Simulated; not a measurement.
# Layer-resolved density of states of Si/Ru(0001)

The density of states of Si/Ru(0001), projected onto the atoms of each layer (PBE, 6 × 6 k-points in the plane). Symbols along the top name the layers, the dashed line is the Fermi level. The brightest or darkest 1 % of values share one colour.

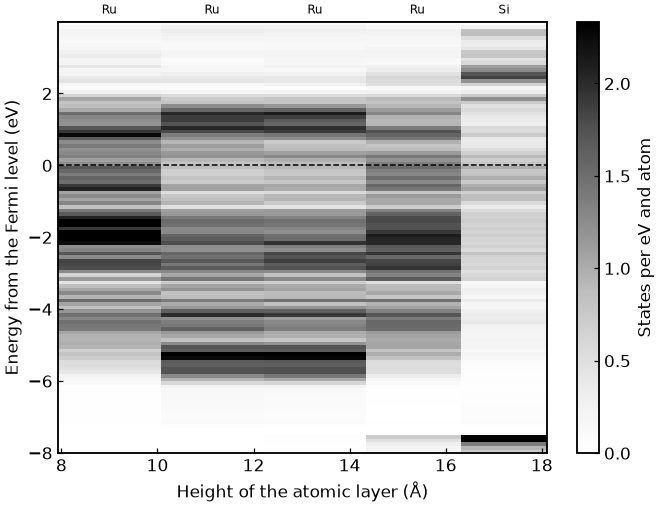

Within 1 eV of the Fermi level the Ru layer at 9.0 Å has the most states, 1.49 per eV and atom, and the Si layer at 17.2 Å (one atom a cell, where full layers have four) the fewest, 0.74. There is one Si atom to 25.3 Å² of surface. Si sits on the upper face alone, in fcc hollows; whether it would rather sit elsewhere isn't told here. The lower face is bare.

Values given without a source come from calculations.

Cost of the run (relaxation of atoms and DOS, PBE, SiRu16, 17 atoms, k-mesh 6×6×1, cutoff 420 eV): 1.9 min of wall time on 4 threads of Arm Neoverse V1, shared host.
